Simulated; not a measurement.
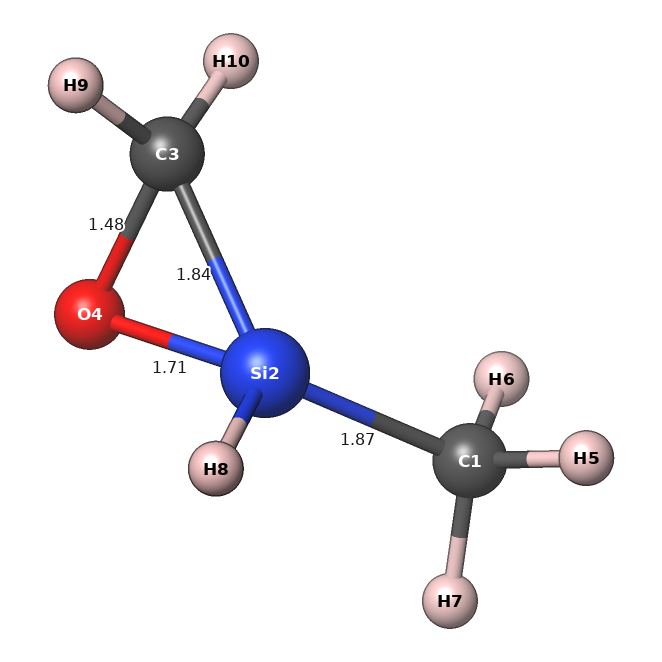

The numbers beside the sticks are distances in Å. Sticks don't show bond order. The geometry was computed by an optimisation with PBE-D4/def2-SVP. No frequency run is at hand to confirm it as a minimum.

**Which of the marked bonds are single, double, triple or aromatic?**

C1–Si2 single; Si2–C3 single; Si2–O4 single; C3–O4 single.

**Give the structure as SMILES.**

C[Si@H]1CO1

Timing: the calculation behind this (10 atoms in its input) took 11 s of wall time on 2 threads of Arm Neoverse V2. The host was shared, and the program was a development build.
